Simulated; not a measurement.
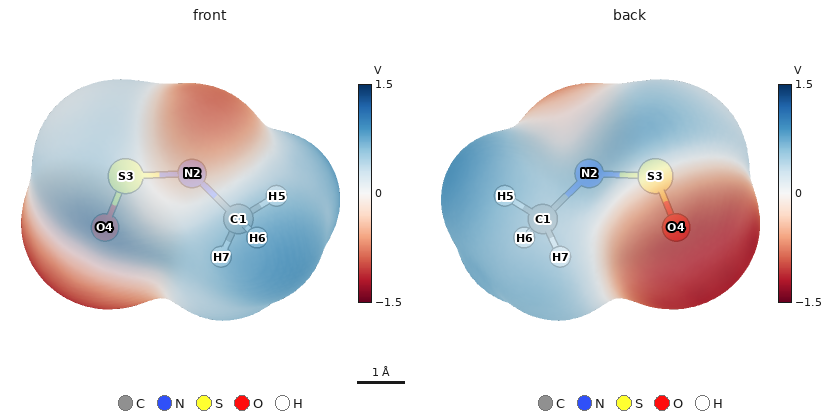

*CH₃NOS. The molecular electrostatic potential painted on the density surface at 0.001 e/bohr³, seen from the front and from behind; red is negative and blue positive.*

Geometry: PBE0-D4/def2-TZVP.

All numbers below come from RKS PBE0-D4/def2-TZVPP.

The calculation's input:

```
crystal:
  periodic: [false, false, false]
  atoms:
    - {symbol: C, position_ang: [0.247841, 0.769119, 0.005780]}
    - {symbol: N, position_ang: [-0.966113, 0.009868, 0.181448]}
    - {symbol: S, position_ang: [-1.059134, -1.491272, 0.097136]}
    - {symbol: O, position_ang: [0.136867, -2.270020, -0.179372]}
    - {symbol: H, position_ang: [0.098373, 1.474876, -0.815119]}
    - {symbol: H, position_ang: [0.419712, 1.360012, 0.908876]}
    - {symbol: H, position_ang: [1.122454, 0.147416, -0.198739]}
basis:
  gaussian: {orbitals: def2-TZVPP}
hamiltonian: {xc: pbe0, dispersion: d4}
output: {orbitals: {seedname: orbitals}}
```

Command:

```sh
dft run in.yaml --threads 2 --pin off --events-out ev --progress --plain --max-ram 32768MiB --backend cpu
```

Where is the surface potential most negative and most positive?

Answer. The most negative region (about −1.2 V, or −28 kcal/mol for a unit charge) lies over O4, the most positive (about +0.9 V, or +21 kcal/mol for a unit charge) over H5 and H6. O4 is a likely acceptor of a hydrogen bond.

Timing: the PBE0-D4/def2-TZVPP single point behind this (7 atoms in its input) took 2.3 s of wall time on 2 threads of AMD EPYC 7R13. The host was shared, so the time is rough. The program was a development build.
